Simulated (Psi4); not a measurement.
**Excited-state calculation of AlH4 (charge −1)**

- system: AlH4, charge −1
- method: EOM-CCSD/aug-pcseg-1, RHF (Psi4 1.11)

The run did not end well. The geometry comes from this level: GFN2-xTB.

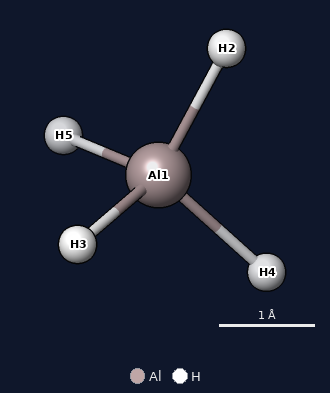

*The structure as given in the input (ball-and-stick view, seen at a tilt; atoms are numbered from 1 in the order of the input). Sticks mark near contacts.*

## Outcome

| quantity | value |
| --- | --- |
| outcome | ended with an error |
| hardware | 1 thread of Intel Xeon @ 2.50GHz (Skylake/Cascade Lake), 128 GiB of memory available, shared host |
| wall time | 15 s |
| peak memory | 0.36 GiB |

The run ended with an error.

## The input (alh4.inp)
```
memory 1600 mb

molecule mol {
  -1 1
  Al
  H 1 1.627245
  H 1 1.628289 2 109.34962
  H 1 1.627879 2 109.44175 3 -119.7145
  H 1 1.628243 2 109.58748 3 120.04885
  symmetry c1
  no_reorient
  no_com
}

set globals {
  basis           aug-pcseg-1
  scf_type        direct
  roots_per_irrep [1]
}

energy_value, wavefunction = properties("eom-ccsd", properties=['oscillator_strength'], return_wfn=True)
```

Launch command:
```bash
psi4 -i alh4.inp -o alh4.out -n 1
```

## The program's output
```
Psi4 1.11 release

   => Loading Basis Set <=

    Name: AUG-PCSEG-1
    Role: ORBITAL
    Keyword: BASIS

         ---------------------------------------------------------
                                   SCF
                              RHF Reference
                        1 Threads,   1525 MiB Core
         ---------------------------------------------------------

  ==> Geometry <==

    Molecular point group: c1
    Full point group: C1

    Geometry (in Angstrom), charge = -1, multiplicity = 1:

       Center              X                  Y                   Z               Mass
    ------------   -----------------  -----------------  -----------------  -----------------
         AL           0.000174289919    -0.000236500206    -0.000001398666    26.981538530000
         H            0.000174289919    -0.000236500206     1.627243601334     1.007825032230
         H            0.000174289919     1.536077556005    -0.539505048524     1.007825032230
         H           -1.333032895708    -0.761131686792    -0.541838231914     1.007825032230
         H            1.328018218085    -0.768377774526    -0.545862875752     1.007825032230

  Running in c1 symmetry.

  Rotational constants: A =      2.37033  B =      2.36588  C =      2.36450 [cm^-1]
  Rotational constants: A =  71060.68579  B =  70927.34101  C =  70885.77898 [MHz]
  Nuclear repulsion =   18.097725914209153

  Charge       = -1
  Multiplicity = 1
  Electrons    = 18
  Nalpha       = 9
  Nbeta        = 9

  ==> Algorithm <==

  SCF Algorithm Type is DIRECT.
  DIIS enabled.
  MOM disabled.
  Fractional occupation disabled.
  Guess Type is SAD.
  Energy threshold   = 1.00e-10
  Density threshold  = 1.00e-10
  Integral threshold = 1.00e-12

  ==> Primary Basis <==

  Basis Set: AUG-PCSEG-1
    Blend: AUG-PCSEG-1
    Number of shells: 31
    Number of basis functions: 63
    Number of Cartesian functions: 65
    Spherical Harmonics?: true
    Max angular momentum: 2

   => Loading Basis Set <=

    Name: (AUG-PCSEG-1 AUX)
    Role: JKFIT
    Keyword: DF_BASIS_SCF

  Starting with a DF guess...

  ==> Integral Setup <==

  DFHelper Memory: AOs need 0.007 GiB; user supplied 1.118 GiB.
  SCF_SUBTYPE=INCORE selected. In-core MEM_DF algorithm will be used.
  Using in-core AOs.

  ==> MemDFJK: Density-Fitted J/K Matrices <==

    J tasked:                   Yes
    K tasked:                   Yes
    wK tasked:                   No
    Memory [MiB]:              1144
    Algorithm:                 Core
    Schwarz Cutoff:           1E-12
    Mask sparsity (%):       0.0000
    Fitting Condition:        1E-10

   => Auxiliary Basis Set <=

  Basis Set: (AUG-PCSEG-1 AUX)
    Blend: DEF2-UNIVERSAL-JKFIT
    Number of shells: 62
    Number of basis functions: 200
    Number of Cartesian functions: 235
    Spherical Harmonics?: true
    Max angular momentum: 4

  Minimum eigenvalue in the overlap matrix is 5.1524209044E-04.
  Reciprocal condition number of the overlap matrix is 6.4211803664E-05.
    Using symmetric orthogonalization.

  ==> Pre-Iterations <==

  SCF Guess: Superposition of Atomic Densities via on-the-fly atomic UHF (no occupation information).

   -------------------------
    Irrep   Nso     Nmo
   -------------------------
     A         63      63
   -------------------------
    Total      63      63
   -------------------------

  ==> Iterations <==

                           Total Energy        Delta E     RMS |[F,P]|

   @DF-RHF iter SAD:  -243.51417181354174   -2.43514e+02   0.00000e+00
   @DF-RHF iter   1:  -244.18938157246231   -6.75210e-01   2.21542e-03 DIIS/ADIIS
   @DF-RHF iter   2:  -244.21488378752522   -2.55022e-02   4.80377e-04 DIIS/ADIIS
   @DF-RHF iter   3:  -244.21612393521389   -1.24015e-03   1.40965e-04 DIIS/ADIIS
   @DF-RHF iter   4:  -244.21631297202896   -1.89037e-04   1.95022e-05 DIIS
   @DF-RHF iter   5:  -244.21631714195897   -4.16993e-06   2.13074e-06 DIIS
   @DF-RHF iter   6:  -244.21631717888843   -3.69295e-08   1.90025e-07 DIIS
   @DF-RHF iter   7:  -244.21631717912979   -2.41357e-10   1.86113e-08 DIIS
   @DF-RHF iter   8:  -244.21631717913260   -2.81375e-12   1.90058e-09 DIIS
   @DF-RHF iter   9:  -244.21631717913266   -5.68434e-14   2.19983e-10 DIIS
   @DF-RHF iter  10:  -244.21631717913246    1.98952e-13   2.78081e-11 DIIS

  DF guess converged.

  ==> DirectJK: Integral-Direct J/K Matrices <==

    J tasked:                  Yes
    K tasked:                  Yes
    wK tasked:                  No
    Integrals threads:           1
    Screening Type:           CSAM
    Screening Cutoff:        1E-12
    Incremental Fock:           No

   @RHF iter  11:  -244.21627970702605   -2.44216e+02   2.48720e-06 DIIS
   @RHF iter  12:  -244.21627974173413   -3.47081e-08   4.89907e-07 DIIS
   @RHF iter  13:  -244.21627974403776   -2.30364e-09   7.54846e-08 DIIS
   @RHF iter  14:  -244.21627974410558   -6.78142e-11   1.06245e-08 DIIS
   @RHF iter  15:  -244.21627974410666   -1.08002e-12   1.67522e-09 DIIS
   @RHF iter  16:  -244.21627974410683   -1.70530e-13   2.15117e-10 DIIS
   @RHF iter  17:  -244.21627974410657    2.55795e-13   3.84113e-11 DIIS
  Energy and wave function converged.

  ==> Post-Iterations <==

    Orbital Energies [Eh]
    ---------------------

    Doubly Occupied:

       1A    -58.188758     2A     -4.627935     3A     -2.950822
       4A     -2.950821     5A     -2.950813     6A     -0.360003
       7A     -0.198981     8A     -0.198729     9A     -0.198457

    Virtual:

      10A      0.119939    11A      0.119958    12A      0.119974
      13A      0.124404    14A      0.199633    15A      0.199645
      16A      0.199656    17A      0.227392    18A      0.255336
      19A      0.255342    20A      0.269969    21A      0.269998
      22A      0.270014    23A      0.407146    24A      0.407160
      25A      0.407175    26A      0.410987    27A      0.411742
      28A      0.411816    29A      0.411927    30A      0.454863
      31A      0.454877    32A      0.456173    33A      0.456225
      34A      0.456344    35A      0.477983    36A      0.524639
      37A      0.524810    38A      0.524887    39A      0.709634
      40A      0.745322    41A      0.745863    42A      0.746630
      43A      1.062473    44A      1.062612    45A      1.062721
      46A      1.142172    47A      1.142193    48A      1.227732
      49A      1.421920    50A      1.422572    51A      1.422867
      52A      2.415434    53A      2.415469    54A      2.415525
      55A      2.532278    56A      2.532620    57A      2.533379
      58A      2.597463    59A      2.597577    60A      2.724806
      61A      3.025163    62A      3.025468    63A      3.026181

    Final Occupation by Irrep:
              A
    DOCC [     9 ]
    NA   [     9 ]
    NB   [     9 ]

  @RHF Final Energy:  -244.21627974410657

   => Energetics <=

    Nuclear Repulsion Energy =             18.0977259142091533
    One-Electron Energy =                -379.3773733473089464
    Two-Electron Energy =                 117.0633676889932246
    Total Energy =                       -244.2162797441065720

Computation Completed

Properties will be evaluated at   0.000000,   0.000000,   0.000000 [a0]

Properties computed using the SCF density matrix

 Multipole Moments:

 ------------------------------------------------------------------------------------
     Multipole            Electronic (a.u.)      Nuclear  (a.u.)        Total (a.u.)
 ------------------------------------------------------------------------------------

 L = 1.  Multiply by 2.5417464519 to convert [e a0] to [Debye]
 Dipole X            :          0.0085597           -0.0045360            0.0040238
 Dipole Y            :         -0.0119918            0.0061550           -0.0058368
 Dipole Z            :          0.0004753            0.0000364            0.0005117
 Magnitude           :                                                    0.0071078

 ------------------------------------------------------------------------------------

	total time  =          4 seconds =       0.07 minutes
 MINTS: Wrapper to libmints.

   Calculation information:
      Number of threads:                 1
      Number of atoms:                   5
      Number of AO shells:              31
      Number of SO shells:              31
      Number of primitives:             53
      Number of atomic orbitals:        65
      Number of basis functions:        63

      Number of irreps:                  1
      Integral cutoff                 1.00e-12
      Number of functions per irrep: [  63 ]

 OEINTS: Overlap, kinetic, potential, dipole, and quadrupole integrals
         stored in file 35.

      Computing two-electron integrals...done
      Computed 1708303 non-zero two-electron integrals.
        Stored in file 33.

	Wfn Parameters:
	--------------------
	Wavefunction         = EOM_CCSD
	Number of irreps     = 1
	Number of MOs        = 63
	Number of active MOs = 63
	AO-Basis             = NONE
	Semicanonical        = false
	Reference            = RHF
	Print Level          = 1

	IRREP	# MOs	# FZDC	# DOCC	# SOCC	# VIRT	# FZVR
	-----	-----	------	------	------	------	------
	 A	   63	    0	    9	    0	    54	    0
	Transforming integrals...
	IWL integrals will be deleted.
	(OO|OO)...
	Presorting SO-basis two-electron integrals.
	Sorting File: SO Ints (nn|nn) nbuckets = 1
	Constructing frozen core operators
	Starting first half-transformation.
	Sorting half-transformed integrals.
	First half integral transformation complete.
	Starting second half-transformation.
	Two-electron integral transformation complete.
	(OO|OV)...
	Starting second half-transformation.
	Two-electron integral transformation complete.
	(OO|VV)...
	Starting second half-transformation.
	Two-electron integral transformation complete.
	(OV|OO)...
	Starting first half-transformation.
	Sorting half-transformed integrals.
	First half integral transformation complete.
	Starting second half-transformation.
	Two-electron integral transformation complete.
	(OV|OV)...
	Starting second half-transformation.
	Two-electron integral transformation complete.
	(OV|VV)...
	Starting second half-transformation.
	Two-electron integral transformation complete.
	(VV|OO)...
	Starting first half-transformation.
	Sorting half-transformed integrals.
	First half integral transformation complete.
	Starting second half-transformation.
	Two-electron integral transformation complete.
	(VV|OV)...
	Starting second half-transformation.
	Two-electron integral transformation complete.
	(VV|VV)...
	Starting second half-transformation.
	Two-electron integral transformation complete.
	Frozen core energy     =      0.00000000000000

	Size of irrep 0 of <ab|cd> integrals:      8.503 (MW) /     68.024 (MB)
	Total:                                     8.503 (MW) /     68.024 (MB)

	Size of irrep 0 of <ia|bc> integrals:      1.417 (MW) /     11.337 (MB)
	Total:                                     1.417 (MW) /     11.337 (MB)

	Size of irrep 0 of tijab amplitudes:       0.236 (MW) /      1.890 (MB)
	Total:                                     0.236 (MW) /      1.890 (MB)

	Nuclear Rep. energy          =     18.09772591420915
	SCF energy                   =   -244.21627974410657
	One-electron energy          =   -379.37737334318331
	Two-electron energy          =    117.06336768486722
	Reference energy             =   -244.21627974410694

	total time  =          2 seconds =       0.03 minutes
            **************************
            *                        *
            *        CCENERGY        *
            *                        *
            **************************

    Nuclear Rep. energy (wfn)     =   18.097725914209153
    SCF energy          (wfn)     = -244.216279744106572
    Reference energy    (file100) = -244.216279744106942

    Input parameters:
    -----------------
    Wave function   =     EOM_CCSD
    Reference wfn   =     RHF
    Brueckner       =     No
    Memory (Mbytes) =     1600.0
    Maxiter         =     50
    R_Convergence   =     1.0e-07
    E_Convergence   =     1.0e-08
    Restart         =     Yes
    DIIS            =     Yes
    AO Basis        =     NONE
    ABCD            =     NEW
    Cache Level     =     2
    Cache Type      =     LOW
    Print Level     =     1
    Num. of threads =     1
    # Amps to Print =     10
    Print MP2 Amps? =     No
    Analyze T2 Amps =     No
    Print Pair Ener =     No
    Local CC        =     No
    SCS-MP2         =     False
    SCSN-MP2        =     False
    SCS-CCSD        =     False

MP2 correlation energy -0.1130621944548974
                Solving CC Amplitude Equations
                ------------------------------
  Iter             Energy              RMS        T1Diag      D1Diag    New D1Diag    D2Diag
  ----     ---------------------    ---------   ----------  ----------  ----------   --------
     0        -0.113062194454897    0.000e+00    0.000000    0.000000    0.000000    0.107512
     1        -0.133422936726040    5.237e-02    0.003711    0.008058    0.008058    0.131283
     2        -0.141112424451662    1.793e-02    0.006113    0.013678    0.013678    0.141824
     3        -0.141282630045377    4.116e-03    0.006939    0.015713    0.015713    0.142766
     4        -0.141294545823256    1.634e-03    0.007305    0.016634    0.016634    0.143026
     5        -0.141298751276415    5.132e-04    0.007420    0.016931    0.016931    0.143038
     6        -0.141296041348325    1.597e-04    0.007445    0.017000    0.017000    0.143030
     7        -0.141296094857774    4.721e-05    0.007449    0.017011    0.017011    0.143030
     8        -0.141296700790967    1.526e-05    0.007449    0.017013    0.017013    0.143031
     9        -0.141296752673998    4.609e-06    0.007449    0.017013    0.017013    0.143031
    10        -0.141296720698221    1.400e-06    0.007449    0.017013    0.017013    0.143031
    11        -0.141296720038879    4.054e-07    0.007449    0.017013    0.017013    0.143031
    12        -0.141296715519981    1.173e-07    0.007449    0.017013    0.017013    0.143031
    13        -0.141296716039496    3.764e-08    0.007449    0.017013    0.017013    0.143031

    Iterations converged.

    Largest TIA Amplitudes:
              8  10         0.0103297245
              6  12         0.0102047610
              7  11        -0.0102016261
              7  18         0.0072684412
              5  29         0.0072162259
              8  17         0.0070636741
              6  19         0.0070568598
              5  16         0.0061558497
              6  39        -0.0057651921
              8  40        -0.0055548061

    Largest TIjAb Amplitudes:
      8   8  17  17        -0.0197750152
      7   7  18  18        -0.0187642815
      6   6  39  39        -0.0184937048
      8   8  35  35        -0.0183484888
      6   6  16  16        -0.0173525409
      5   5  29  29        -0.0169867458
      7   7  33  33        -0.0162214316
      6   6  32  32        -0.0158269490
      8   8  30  30        -0.0157920861
      7   7  41  41        -0.0155805114

    SCF energy       (wfn)                    = -244.216279744106572
    Reference energy (file100)                = -244.216279744106942

    Opposite-spin MP2 correlation energy      =   -0.102429776330207
    Same-spin MP2 correlation energy          =   -0.010632418124690
    Singles MP2 correlation energy            =   -0.000000000000000
    MP2 correlation energy                    =   -0.113062194454897
      * MP2 total energy                      = -244.329341938561839

    Opposite-spin CCSD correlation energy     =   -0.129169262773979
    Same-spin CCSD correlation energy         =   -0.012127453265517
    Singles CCSD correlation energy           =    0.000000000000000
    CCSD correlation energy                   =   -0.141296716039496
      * CCSD total energy                     = -244.357576460146447

			**************************
			*                        *
			*         CCHBAR         *
			*                        *
			**************************

	**********************************************************
	*  CCEOM: An Equation of Motion Coupled Cluster Program  *
	**********************************************************

	Nuclear Rep. energy (wfn)     =   18.097725914209153
	SCF energy          (wfn)     = -244.216279744106572
	Reference energy    (file100) = -244.216279744106942
	CCSD energy         (file100) =   -0.141296716039496

	Input parameters:
	-----------------
	Reference wfn   =     RHF
	Reference EOM wfn=     RHF
	Memory (Mbytes) =  1600.0
	ABCD            =     NEW
	Cache Level     =    2
	Cache Type      =     LRU
	Num. of threads =     1
	Local CC        =     No

	CCEOM parameters:
	-----------------
	States sought per irrep     = A 1,
	Max. number of iterations   =    80
	Vectors stored per root     =    12
	Print HbarSS iterations?    =     0
	Excitation range for HBarSS =     2
	Eigenvalue tolerance        = 1.0e-05
	Eigenvalue toleranceSS      = 1.0e-06
	Residual vector tolerance   = 1.0e-04
	Residual vector toleranceSS = 1.0e-06
	Complex tolerance           = 1.0e-12
	Root for properties         =     1
	Sym of state for properties =      A
	Guess vectors taken from    = SINGLES
	Restart EOM CC3             = NO
	Collapse with last vector   = YES

Fae   dot Fae   total  104.9877732397
Fmi   dot Fmi   total 3434.0880678156
Fme   dot Fme   total    0.0000029514
WMBIJ dot WMBIJ total    0.0000000000
Wmbij dot Wmbij total    0.0000000000
WMbIj dot WMbIj total    1.7764561631
WmBiJ dot WmBiJ total    0.0000000000
Symmetry of ground state: A
Symmetry of excited state: A
Symmetry of right eigenvector: A
Seeking states with multiplicity of 1
Obtaining initial guess from singles-singles block of Hbar...
```
